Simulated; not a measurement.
**TiAl18: geometry relaxation (part 1 of 2)**

The run: geometry relaxation of TiAl18 (slab, 19 atoms in the cell). Method and program: DFT PBEsol, scalar-relativistic, plane waves, PAW, PAW set soft_1, no spin polarisation.

The input holds or restrains some coordinates. It belongs to a series of runs on one base structure; here: start relaxed. Figures and captions count atoms from 1; the log counts them from 0 in places.

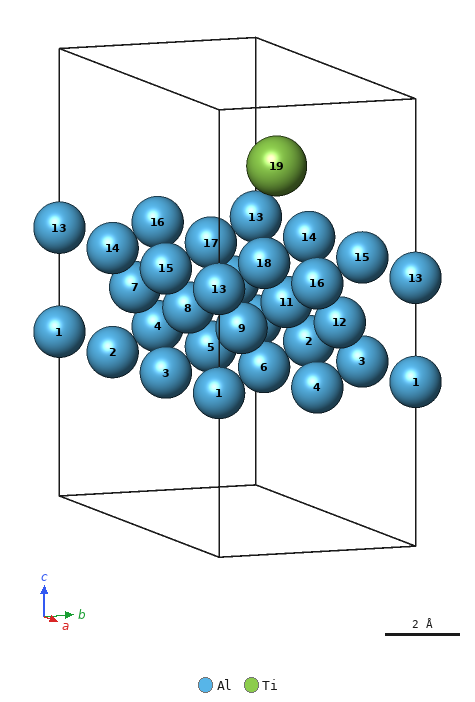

Figure 1. The starting structure (spheres-only view of the cell of the calculation, with the vacuum cut short, seen slightly off an axis; atoms are numbered from 1 in the order of the input). An atom can appear more than once, as a periodic image.

## Key numbers

```tsv
quantity	value
outcome	converged under the restraints of the input
electrons treated	66
free energy	−11905.3761 eV
Fermi energy	−0.526 eV
final volume	1103.96 Å³
largest force (length of the vector) at the end, held atoms and coordinates included	0.412 eV/Å
hardware	1 thread of Arm Neoverse V1, 24 GiB of memory available, shared host
wall time	2.7 min
peak memory	0.83 GiB
```

## Notes

The program warns: the PAW datasets were made with another functional. The input asks for low accuracy. The k-point mesh may be coarse for a cell of this size, so the results may not be converged.

## Input file
```yaml
accuracy: low
crystal:
  lattice:
    - [12.15, 0.0, 0.0]
    - [0.0, 5.727565, 0.0]
    - [0.0, 0.0, 15.863782]
  atoms:
    - { symbol: Al, position: [0.0, 0.0, 0.0630367] }
    - { symbol: Al, position: [0.3333333, 0.0, 0.0630367] }
    - { symbol: Al, position: [0.6666667, 0.0, 0.0630367] }
    - { symbol: Al, position: [0.0, 0.5, 0.0630367] }
    - { symbol: Al, position: [0.3333333, 0.5, 0.0630367] }
    - { symbol: Al, position: [0.6666667, 0.5, 0.0630367] }
    - { symbol: Al, position: [0.1666667, 0.25, 0.1532983] }
    - { symbol: Al, position: [0.5, 0.25, 0.1532983] }
    - { symbol: Al, position: [0.8333333, 0.25, 0.1532983] }
    - { symbol: Al, position: [0.1666667, 0.75, 0.1532983] }
    - { symbol: Al, position: [0.5, 0.75, 0.1532983] }
    - { symbol: Al, position: [0.8333333, 0.75, 0.1532983] }
    - { symbol: Al, position: [0.0, 0.0, 0.24356] }
    - { symbol: Al, position: [0.3333333, 0.0, 0.24356] }
    - { symbol: Al, position: [0.6666667, 0.0, 0.24356] }
    - { symbol: Al, position: [0.0, 0.5, 0.24356] }
    - { symbol: Al, position: [0.3333333, 0.5, 0.24356] }
    - { symbol: Al, position: [0.6666667, 0.5, 0.24356] }
    - { symbol: Ti, position: [0.5626655, 0.6486122, 0.3979998] }
basis:
  ecutwfc: 420.0
kpoints:
  mp_grid: { grid: [1, 3, 1] }
hamiltonian:
  xc: pbesol
  pseudopotentials: { kind: paw, paw: { folder: soft_1 } }
scf:
  occupations: { method: fermi_dirac, width: 0.1 }
  lower_state_search: "off"
relax:
  f_tol: 0.08
  max_steps: 25
  adjacent_minimum: "off"
  constraints: [{ sites: [0, 1, 2, 3, 4, 5] }]
```

Launched with:
```bash
dft run input.yaml --threads 1 --pin off --max-ram 3072MiB --backend cpu --events-out ev --progress --plain --runs-dir out
```

## Output
```
Warning: [file] the record states the generating functional pbe (its physics header spells it `PBE`), which answers neither for hamiltonian.xc's functional nor for the pbesol family's — results may be inconsistent (PPs are generated against a specific XC)
Warning: [file] the record states the generating functional pbe (its physics header spells it `PBE`), which answers neither for hamiltonian.xc's functional nor for the pbesol family's — results may be inconsistent (PPs are generated against a specific XC)
Engine: dft, aarch64-unknown-linux-gnu
Pseudopotentials: kind: paw
Pseudopotential: Al, paw, valence charge 3, recommended cutoff 420 eV (normal), [file]
Pseudopotential: Ti, paw, valence charge 12, recommended cutoff 420 eV (normal), [file]
Functional definition: PBEsol
  exchange = pbesol_x
  correlation = pbesol_c
Crystal: 19 atoms, lattice volume = 1103.959 Å³
Basis set: ecut = 420 eV, 21639 PW (Γ), exchange–correlation on 180×80×216 points (8 copies of the dense FFT grid, shifted against one another)
Bands: 52, of which v1, the nominal top of the filled ones, is band 33 counted from 1 (32 counted from 0)
Symmetry: 1 space group operations
Space group: P1 (ITA 1), of the structure as read, at distance tolerance 1.0e-4 Å
k-points: 2 of 3 (time reversal used)
Non-local potential: Al, projectors of the file, l = 0: 2, l = 1: 2, l = 2: 1
Non-local potential: Ti, projectors of the file, l = 0: 3, l = 1: 2, l = 2: 3, l = 3: 1
PAW form: soft (Blöchl's): semilocal exchange-correlation on the pseudo side does not see the compensation charge
PAW frozen core: Al, regenerated for the run's functional, and the local potential with it (the file was generated under x = pbe(κ = 0.804, μ = 0.2195149727645171), c = pbe(β = 0.06672455060314922))
PAW frozen core: Ti, regenerated for the run's functional, and the local potential with it (the file was generated under x = pbe(κ = 0.804, μ = 0.2195149727645171), c = pbe(β = 0.06672455060314922))
PAW one-centre angular grid: Al, 110 points (default); XC on 64 Gauss nodes
PAW one-centre angular grid: Ti, 590 points (default); XC on 64 Gauss nodes
Initial density: superposition of atomic densities (neutral atoms: chi_scale 0, normalization atom)
Initial wavefunctions: pseudopotential atomic-orbital guess
Functional: x = pbesol(κ = 0.804, μ = 0.12345679012345678), c = pbesol(β = 0.046)
SCF iter   1: F=—  HF=-11909.113983 eV  |F-HF|=—  |Δ(HF+E_count)|=         —  Δρ=3.31e-2  dr2=7.34e1  ethr=3.10e-3  ⟨swp⟩=8.5  Hψ=608  notcnv=0
preconditioner: auto → LDOS  [metal: Δε(μ)=0.085 eV  Ē_g=5.443 eV  σ=0.100 eV  W_gap=0.21  n_scr=108 (ndim 8)  ℏωp=8.5 eV  f_vac=0.444  D(μ)=12.12/eV (n_scr^D=52)  β→1.0]
SCF iter   2: F=—  HF=-11954.161853 eV  |F-HF|=—  |Δ(HF+E_count)|=    4.50e1  Δρ=1.42e-1  dr2=8.15e2  ethr=3.10e-3  ⟨swp⟩=15.5  Hψ=856  notcnv=0  defer=2  recentre
SCF iter   3: F=—  HF=-11907.250765 eV  |F-HF|=—  |Δ(HF+E_count)|=    4.69e1  Δρ=3.52e-2  dr2=6.35e1  ethr=3.10e-3  ⟨swp⟩=10.5  Hψ=494  notcnv=0  defer=3
SCF iter   4: F=—  HF=-11902.447084 eV  |F-HF|=—  |Δ(HF+E_count)|=    4.80e0  Δρ=1.92e-2  dr2=1.33e1  ethr=3.10e-3  ⟨swp⟩=8.0  Hψ=408  notcnv=0  defer=1
SCF iter   5: F=—  HF=-11907.021718 eV  |F-HF|=—  |Δ(HF+E_count)|=    4.57e0  Δρ=9.93e-2  dr2=3.50e2  ethr=3.10e-3  ⟨swp⟩=7.0  Hψ=357  notcnv=0  recentre
SCF iter   6: F=—  HF=-11904.374803 eV  |F-HF|=—  |Δ(HF+E_count)|=    2.65e0  Δρ=7.44e-2  dr2=1.99e2  ethr=3.10e-3  ⟨swp⟩=1.0  Hψ=120  notcnv=0
SCF iter   7: F=—  HF=-11902.307597 eV  |F-HF|=—  |Δ(HF+E_count)|=    2.07e0  Δρ=1.90e-2  dr2=1.10e1  ethr=3.10e-3  ⟨swp⟩=3.0  Hψ=212  notcnv=0
SCF iter   8: F=—  HF=-11902.639643 eV  |F-HF|=—  |Δ(HF+E_count)|=   3.32e-1  Δρ=2.44e-2  dr2=2.16e1  ethr=3.10e-3  ⟨swp⟩=2.5  Hψ=135  notcnv=0
SCF iter   9: F=—  HF=-11902.329436 eV  |F-HF|=—  |Δ(HF+E_count)|=   3.10e-1  Δρ=2.10e-2  dr2=1.56e1  ethr=3.10e-3  ⟨swp⟩=1.0  Hψ=104  notcnv=0
SCF iter  10: F=—  HF=-11902.000503 eV  |F-HF|=—  |Δ(HF+E_count)|=   3.29e-1  Δρ=1.35e-2  dr2=5.96e0  ethr=3.10e-3  ⟨swp⟩=1.0  Hψ=104  notcnv=0
SCF iter  11: F=—  HF=-11901.902990 eV  |F-HF|=—  |Δ(HF+E_count)|=   9.75e-2  Δρ=7.96e-3  dr2=2.11e0  ethr=3.10e-3  ⟨swp⟩=1.0  Hψ=104  notcnv=0
SCF iter  12: F=—  HF=-11901.853835 eV  |F-HF|=—  |Δ(HF+E_count)|=   4.92e-2  Δρ=1.65e-3  dr2=9.12e-2  ethr=3.10e-3  ⟨swp⟩=1.0  Hψ=104  notcnv=0
SCF iter  13: F=—  HF=-11901.857200 eV  |F-HF|=—  |Δ(HF+E_count)|=   3.37e-3  Δρ=2.46e-3  dr2=1.87e-1  ethr=1.38e-4  ⟨swp⟩=1.0  Hψ=112  notcnv=0
SCF iter  14: F=—  HF=-11901.853199 eV  |F-HF|=—  |Δ(HF+E_count)|=   4.00e-3  Δρ=8.45e-5  dr2=2.36e-4  ethr=1.38e-4  ⟨swp⟩=1.0  Hψ=104  notcnv=0
SCF iter  15: F=—  HF=-11901.853240 eV  |F-HF|=—  |Δ(HF+E_count)|=   4.08e-5  Δρ=2.22e-4  dr2=1.45e-3  ethr=3.58e-7  ⟨swp⟩=4.5  Hψ=236  notcnv=0
SCF iter  16: F=-11901.853136 eV  HF=-11901.853214 eV  |F-HF|=7.77e-5  |Δ(HF+E_count)|=   2.60e-5  Δρ=7.81e-5  dr2=8.93e-5  ethr=1.52e-7  ⟨swp⟩=4.0  Hψ=357  notcnv=0
SCF 1 converged in 16 iterations: F = -11901.853136 eV  dr2 = 8.93e-5
  greatest PAW one-centre occupation: 0.999 electrons in one spin orbital (limit 2), on the Ti atom at site 18 (counted from 0), in its partial waves of l = 0
relax step   1: F+E_penalty+E_count = -11901.85313581 eV  Δ(F+E_penalty+E_count) = +0.000e0 eV  max|allowed force component| = 2.258e0 eV/Å  Δτ_max = 0.0000 Å  (16 SCF iters, dr2 threshold 1.00e-4 eV, accepted)
Initial density: handed on by an earlier stage of this run
Initial wavefunctions: those handed on with the density
iter 1 solved again at ethr=8.60e-4 eV; its pass at ethr=3.10e-3 eV (dr2=5.68e-1 eV) is discarded
SCF iter   1: F=—  HF=-11902.366500 eV  |F-HF|=—  |Δ(HF+E_count)|=         —  Δρ=4.12e-3  dr2=5.14e-1  ethr=8.60e-4  ⟨swp⟩=2.5  Hψ=381  notcnv=0
preconditioner: auto → LDOS  [metal: Δε(μ)=0.215 eV  Ē_g=4.853 eV  σ=0.100 eV  W_gap=0.49  n_scr=108 (ndim 8)  ℏωp=8.5 eV  f_vac=0.479  D(μ)=12.50/eV (n_scr^D=52)  β→1.0]
SCF iter   2: F=—  HF=-11902.337505 eV  |F-HF|=—  |Δ(HF+E_count)|=   2.90e-2  Δρ=2.62e-3  dr2=1.36e-1  ethr=7.78e-4  ⟨swp⟩=2.5  Hψ=127  notcnv=0
SCF iter   3: F=—  HF=-11902.345548 eV  |F-HF|=—  |Δ(HF+E_count)|=   8.04e-3  Δρ=3.27e-3  dr2=1.27e-1  ethr=2.07e-4  ⟨swp⟩=2.0  Hψ=191  notcnv=0
SCF iter   4: F=—  HF=-11902.332172 eV  |F-HF|=—  |Δ(HF+E_count)|=   1.34e-2  Δρ=5.77e-4  dr2=2.46e-3  ethr=1.92e-4  ⟨swp⟩=1.0  Hψ=104  notcnv=0
SCF iter   5: F=—  HF=-11902.332241 eV  |F-HF|=—  |Δ(HF+E_count)|=   6.85e-5  Δρ=1.88e-4  dr2=7.92e-4  ethr=3.73e-6  ⟨swp⟩=1.5  Hψ=105  notcnv=0
SCF iter   6: F=—  HF=-11902.332359 eV  |F-HF|=—  |Δ(HF+E_count)|=   1.18e-4  Δρ=5.58e-5  dr2=3.99e-5  ethr=1.20e-6  ⟨swp⟩=1.5  Hψ=121  notcnv=0
SCF iter   7: F=-11902.332376 eV  HF=-11902.332372 eV  |F-HF|=3.35e-6  |Δ(HF+E_count)|=   1.35e-5  Δρ=3.17e-5  dr2=1.15e-5  ethr=6.04e-8  ⟨swp⟩=5.0  Hψ=309  notcnv=0
SCF 2 converged in 7 iterations: F = -11902.332376 eV  dr2 = 1.15e-5
relax step   2: F+E_penalty+E_count = -11902.33237555 eV  Δ(F+E_penalty+E_count) = -4.792e-1 eV  max|allowed force component| = 2.344e0 eV/Å  Δτ_max = 0.1948 Å  (7 SCF iters, dr2 threshold 1.00e-4 eV, accepted)
iter 1 solved again at ethr=7.47e-4 eV; its pass at ethr=3.10e-3 eV (dr2=4.93e-1 eV) is discarded
[...]
preconditioner: auto → LDOS  [metal: Δε(μ)=0.200 eV  Ē_g=4.891 eV  σ=0.100 eV  W_gap=0.45  n_scr=108 (ndim 8)  ℏωp=8.5 eV  f_vac=0.486  D(μ)=10.84/eV (n_scr^D=48)  β→1.0]
relax step   3: F+E_penalty+E_count = -11902.82413946 eV  Δ(F+E_penalty+E_count) = -4.918e-1 eV  max|allowed force component| = 2.336e0 eV/Å  Δτ_max = 0.1948 Å  (6 SCF iters, dr2 threshold 1.00e-4 eV, accepted)
preconditioner: auto → LDOS  [metal: Δε(μ)=0.133 eV  Ē_g=4.929 eV  σ=0.100 eV  W_gap=0.29  n_scr=108 (ndim 8)  ℏωp=8.5 eV  f_vac=0.492  D(μ)=9.42/eV (n_scr^D=32)  β→1.0]
relax step   4: F+E_penalty+E_count = -11903.32101881 eV  Δ(F+E_penalty+E_count) = -4.969e-1 eV  max|allowed force component| = 2.234e0 eV/Å  Δτ_max = 0.1949 Å  (6 SCF iters, dr2 threshold 1.00e-4 eV, accepted)
preconditioner: auto → LDOS  [insulator: Δε(μ)=0.271 eV  Ē_g=4.985 eV  σ=0.100 eV  W_gap=0.53  n_scr=108 (ndim 8)  ℏωp=8.5 eV  f_vac=0.498  D(μ)=8.25/eV (n_scr^D=22)  ε∞_Penn≈3.9  β→1.0]
  greatest PAW one-centre occupation: 0.998 electrons in one spin orbital (limit 2), on the Ti atom at site 18 (counted from 0), in its partial waves of l = 0
relax step   5: F+E_penalty+E_count = -11903.80938274 eV  Δ(F+E_penalty+E_count) = -4.884e-1 eV  max|allowed force component| = 2.038e0 eV/Å  Δτ_max = 0.1950 Å  (6 SCF iters, dr2 threshold 1.00e-4 eV, accepted)
preconditioner: auto → LDOS  [insulator: Δε(μ)=0.345 eV  Ē_g=5.026 eV  σ=0.100 eV  W_gap=0.62  n_scr=108 (ndim 8)  ℏωp=8.5 eV  f_vac=0.503  D(μ)=7.35/eV (n_scr^D=18)  ε∞_Penn≈3.9  β→1.0]
relax step   6: F+E_penalty+E_count = -11904.26485892 eV  Δ(F+E_penalty+E_count) = -4.555e-1 eV  max|allowed force component| = 1.733e0 eV/Å  Δτ_max = 0.1933 Å  (6 SCF iters, dr2 threshold 1.00e-4 eV, accepted)
preconditioner: auto → LDOS  [insulator: Δε(μ)=0.349 eV  Ē_g=5.066 eV  σ=0.100 eV  W_gap=0.57  n_scr=108 (ndim 8)  ℏωp=8.5 eV  f_vac=0.506  D(μ)=6.68/eV (n_scr^D=16)  ε∞_Penn≈3.8  β→1.0]
relax step   7: F+E_penalty+E_count = -11904.65945902 eV  Δ(F+E_penalty+E_count) = -3.946e-1 eV  max|allowed force component| = 1.328e0 eV/Å  Δτ_max = 0.1935 Å  (6 SCF iters, dr2 threshold 1.00e-4 eV, accepted)
preconditioner: auto → LDOS  [insulator: Δε(μ)=0.304 eV  Ē_g=5.113 eV  σ=0.100 eV  W_gap=0.52  n_scr=108 (ndim 8)  ℏωp=8.5 eV  f_vac=0.509  D(μ)=6.81/eV (n_scr^D=16)  ε∞_Penn≈3.8  β→1.0]
relax step   8: F+E_penalty+E_count = -11904.95545942 eV  Δ(F+E_penalty+E_count) = -2.960e-1 eV  max|allowed force component| = 1.045e0 eV/Å  Δτ_max = 0.2000 Å  (6 SCF iters, dr2 threshold 1.00e-4 eV, accepted)
preconditioner: auto → LDOS  [metal: Δε(μ)=0.269 eV  Ē_g=5.140 eV  σ=0.100 eV  W_gap=0.44  n_scr=108 (ndim 8)  ℏωp=8.5 eV  f_vac=0.512  D(μ)=6.57/eV (n_scr^D=16)  β→1.0]
relax step   9: F+E_penalty+E_count = -11905.16236165 eV  Δ(F+E_penalty+E_count) = -2.069e-1 eV  max|allowed force component| = 3.013e-1 eV/Å  Δτ_max = 0.1948 Å  (6 SCF iters, dr2 threshold 1.00e-4 eV, accepted)
preconditioner: auto → LDOS  [metal: Δε(μ)=0.182 eV  Ē_g=5.173 eV  σ=0.100 eV  W_gap=0.40  n_scr=108 (ndim 8)  ℏωp=8.5 eV  f_vac=0.515  D(μ)=7.40/eV (n_scr^D=18)  β→1.0]
relax step  10: F+E_penalty+E_count = -11905.26674016 eV  Δ(F+E_penalty+E_count) = -1.044e-1 eV  max|allowed force component| = 1.230e-1 eV/Å  Δτ_max = 0.2000 Å  (7 SCF iters, dr2 threshold 7.55e-6 eV, accepted)
preconditioner: auto → LDOS  [metal: Δε(μ)=0.214 eV  Ē_g=5.173 eV  σ=0.100 eV  W_gap=0.47  n_scr=108 (ndim 8)  ℏωp=8.5 eV  f_vac=0.516  D(μ)=7.91/eV (n_scr^D=22)  β→1.0]
relax step  11: F+E_penalty+E_count = -11905.33821845 eV  Δ(F+E_penalty+E_count) = -7.148e-2 eV  max|allowed force component| = 8.847e-2 eV/Å  Δτ_max = 0.2000 Å  (9 SCF iters, accepted)
eigensolver tolerance schedule: the retry pair's looser diagonalisation over-reported the residual by 0.24 of it (diagonalisation noise at 0.10 of the residual, at the tolerance the schedule requests for it); recorded, not acted on — ethr = c·dr2/N_el stays at c = 1.0e-1
preconditioner: auto → LDOS  [insulator: Δε(μ)=0.246 eV  Ē_g=5.186 eV  σ=0.100 eV  W_gap=0.54  n_scr=108 (ndim 8)  ℏωp=8.5 eV  f_vac=0.517  D(μ)=8.12/eV (n_scr^D=22)  ε∞_Penn≈3.7  β→1.0]
relax step  12: F+E_penalty+E_count = -11905.35543686 eV  Δ(F+E_penalty+E_count) = -1.722e-2 eV  max|allowed force component| = 1.883e-1 eV/Å  Δτ_max = 0.1969 Å  (9 SCF iters, accepted)
preconditioner: auto → LDOS  [insulator: Δε(μ)=0.250 eV  Ē_g=5.176 eV  σ=0.100 eV  W_gap=0.55  n_scr=108 (ndim 8)  ℏωp=8.5 eV  f_vac=0.516  D(μ)=9.17/eV (n_scr^D=32)  ε∞_Penn≈3.7  β→1.0]
relax step  13: F+E_penalty+E_count = -11905.36564494 eV  Δ(F+E_penalty+E_count) = -1.021e-2 eV  max|allowed force component| = 1.080e-1 eV/Å  Δτ_max = 0.1857 Å  (6 SCF iters, dr2 threshold 1.83e-5 eV, accepted)
preconditioner: auto → LDOS  [insulator: Δε(μ)=0.255 eV  Ē_g=5.165 eV  σ=0.100 eV  W_gap=0.55  n_scr=108 (ndim 8)  ℏωp=8.5 eV  f_vac=0.515  D(μ)=8.89/eV (n_scr^D=28)  ε∞_Penn≈3.7  β→1.0]
relax step  14: F+E_penalty+E_count = -11905.37612941 eV  Δ(F+E_penalty+E_count) = -1.048e-2 eV  max|allowed force component| = 5.914e-2 eV/Å  Δτ_max = 0.0908 Å  (7 SCF iters, accepted)
```
